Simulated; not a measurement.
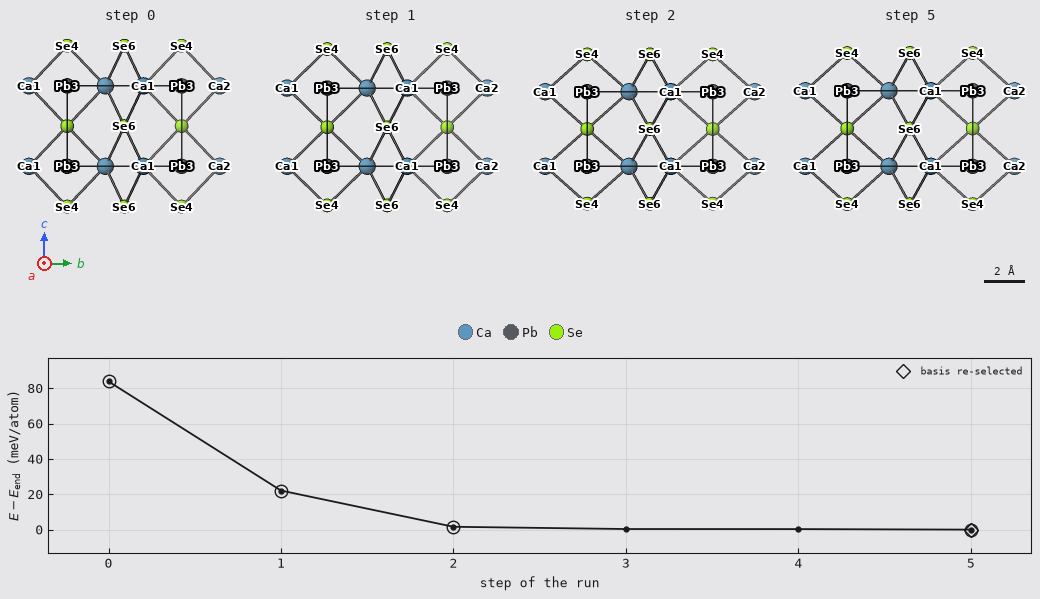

Frames of a relaxation of a crystal of Ca₂PbSe₃ (built on the ScCo3B2 type), marked on the history of the run. A ball-and-stick model of the cell of the calculation, seen along the a axis.

Case: ScCo3B2 type (P6/mmm, No. 191).

Computed with DFT PBE, scalar-relativistic, plane waves, PAW.

Input
```yaml
crystal:
  lattice:
    - [6.7575697726, 0.0, 0.0]
    - [-3.3787848863, 5.8522270908, 0.0]
    - [0.0, 0.0, 4.1148050735]
  atoms:
    - { symbol: Ca, position: [0.3333333333, 0.6666666667, 0.0] }
    - { symbol: Ca, position: [0.6666666667, 0.3333333333, 0.0] }
    - { symbol: Pb, position: [0.0, 0.0, 0.0] }
    - { symbol: Se, position: [0.5, 0.0, 0.5] }
    - { symbol: Se, position: [0.5, 0.5, 0.5] }
    - { symbol: Se, position: [0.0, 0.5, 0.5] }
basis:
  ecutwfc: 420
kpoints:
  mp_grid: { grid: [6, 6, 10] }
hamiltonian:
  xc: pbe
scf:
  occupations: { method: gaussian, width: 0.1 }
output:
  forces: true
  stress: true
  eigenvalues: true
relax:
  adjacent_minimum: "off"
  f_tol: 0.01
  max_steps: 80
  cell: { stress_tol: 0.05 }
```

Launched with:
```bash
dft run input.yaml --threads 1 --pin off --max-ram 2560MiB --backend cpu --events-out ev --progress --plain --runs-dir out
```

Question: What happens along the run?

Answer: The energy falls by 83.8 meV per atom in 4 accepted moves (5 points after the start). All forces vanish by symmetry, so only the cell relaxes. The pressure goes from 2.89 to 0.01 GPa. The SCF was repeated once at an unchanged geometry on a basis and grid sized afresh for the cell, which shifted the energy by 0.3 meV per atom at most. No atom moves by more than 0.005 Å relative to the cell. The volume changes by +12.9 %, with a = b 6.758 → 7.411 Å (+9.7 %), c 4.115 → 3.864 Å (−6.1 %). Among the contacts that change: Ca1–Se4 2.835 → 2.883 Å. Among the angles between lasting bonds that change: Se4–Ca2–Se4 93.0° → 84.2°, Ca1–Se5–Ca1 93.0° → 84.2°, Ca1–Se5–Ca2 87.0° → 95.8°. The space group stays P6/mmm (No. 191). Energy changes below include the shifts from bases selected anew. From step 0 to 1: volume +7.0 %, energy −61.7 meV per atom. From step 1 to 2: volume +4.5 %, energy −20.5 meV per atom. From step 2 to 5: volume +1.0 %, energy −1.6 meV per atom.

```json
{"step": "0", "E − E(0), meV/atom": "0.00", "pressure, GPa": "2.89", "volume, Å³/atom": "27.121", "note": ""}
{"step": "1", "E − E(0), meV/atom": "-61.73", "pressure, GPa": "1.09", "volume, Å³/atom": "29.017", "note": ""}
{"step": "2", "E − E(0), meV/atom": "-82.23", "pressure, GPa": "0.53", "volume, Å³/atom": "30.321", "note": ""}
{"step": "3", "E − E(0), meV/atom": "-83.50", "pressure, GPa": "-0.08", "volume, Å³/atom": "30.674", "note": ""}
{"step": "4", "E − E(0), meV/atom": "-83.53", "pressure, GPa": "0.00", "volume, Å³/atom": "30.631", "note": ""}
{"step": "5", "E − E(0), meV/atom": "-83.83", "pressure, GPa": "0.01", "volume, Å³/atom": "30.631", "note": "same geometry, new basis"}
```

Run time: the PBE cell relaxation behind this (6 atoms in its input) took 2.3 min (wall time) on one thread of Arm Neoverse V2, with a peak memory of 0.59 GiB. The host was shared with other jobs. The program was a development build.
